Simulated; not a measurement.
Consider Lu2GaN3.

Input

```
crystal:
  lattice:
    - [2.8681531423, 1.6559289888, 2.8324449826]
    - [-2.8681531423, 1.6559289888, 2.8324449826]
    - [0.0, -3.3118579776, 2.8324449826]
  atoms:
    - { symbol: Lu, position: [0.6798388053, 0.6798388053, 0.6798388053] }
    - { symbol: Lu, position: [0.3201611947, 0.3201611947, 0.3201611947] }
    - { symbol: Ga, position: [0.0, 0.0, 0.0] }
    - { symbol: "N", position: [0.0, 0.5, 0.0] }
    - { symbol: "N", position: [0.5, 0.0, 0.0] }
    - { symbol: "N", position: [0.0, 0.0, 0.5] }
kpoints:
  mp_grid: { grid: [6, 6, 6] }
hamiltonian:
  xc: r2scan
  dispersion: rvv10
scf:
  occupations: { method: fermi_dirac, width: 0.03 }
relax:
  f_tol: 0.01
  cell: {}
  max_steps: 120
output:
  write_density: true
  write_potential: true
  elf: true
  volumetric_format: npy
```

Run with:

```sh
dft run input.yaml --threads 2 --pin off --max-ram 2211MiB --backend cpu --events-out ev --progress --plain --runs-dir out
```

Below, planes, directions and counts refer to the conventional cell (a = 5.73 Å, b = 5.73 Å, c = 8.46 Å, α = 90.00°, β = 90.00°, γ = 120.00°).

The fields are those of the run's last geometry, not of the input's.

Space group R-3m; a cell that goes back to a database of computed crystals (as listed there, or changed since), not necessarily the ambient phase; started from the Li2GaCu3-166 prototype, which need not be the ambient phase.

Theory: DFT, r2SCAN+rVV10, plane waves, PAW.

Question: What can the converged valence pseudo-density and electron localisation function tell about the bonding?

Answer: Lu–N (2.11 Å): the density is about 0.73 e/Å³ at the midpoint; the ELF peaks at about 0.85 in the valence shell of N, 0.6 Å from its nucleus, and drops to about 0.25 between the two atoms; no localised pair shows between them.

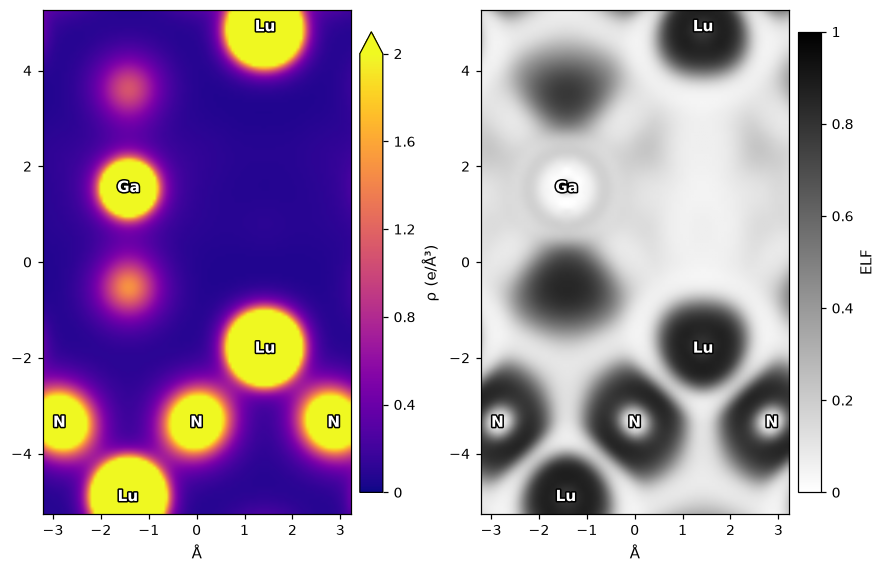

Computed valence pseudo-density and electron localisation function on the (101̄) plane of the conventional cell, in this order. Atoms just off the plane (N, 0.7 Å away) can leave unmarked features too.

The density is the valence pseudo-density of a PAW calculation; it isn't the true density close to the nuclei.

Time and hardware: the r2SCAN+rVV10 relaxation behind this (6 atoms in its input) took 80 s on 2 threads of Arm Neoverse V1, with a peak memory of 0.61 GiB. The host was shared with other jobs. The program was a development build.
